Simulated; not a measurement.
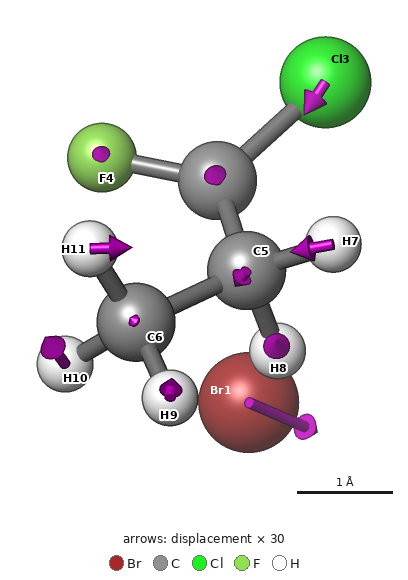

This is a saddle-point search of C3H5BrClF. The starting structure is drawn; purple arrows show the displacements, 30 times their true length. The two geometries are superimposed by the best rigid fit.

Style: ball-and-stick. Shown from a free direction.

The reaction that was planned forms Br1–H8 and breaks Br1–C2, C5–H8 (atoms numbered from 1 in input order).

All numbers below come from an electronic-structure code, RKS PBE0-D4/def2-TZVP.

Question: Atoms of which element are displaced furthest, and by how much?

Answer: Bromine: up to 0.043 Å, against 0.020 Å for hydrogen.

Question: What happened in the run?

Answer: The largest move after the best rigid fit is that of the Br atom, 0.043 Å. Largest moves by element: Br 0.043 Å, H 0.020 Å, Cl 0.015 Å, C 0.010 Å, F 0.006 Å. Near-neighbour distances that change, for instance: Br–H 2.017 → 2.063 Å, Br–C 2.896 → 2.936 Å, C–H 1.196 → 1.178 Å, C–Cl 1.676 → 1.664 Å. The search converged after 8 steps with a largest force component of 0.0012 eV/Å and a curvature of −12.80 eV/Å² along the mode that it followed.

The run behind this (11 atoms in its input) took 4.1 min on one NVIDIA H100 GPU, with 2 threads (processor not recorded). The GPU was shared, and the program was a development build.
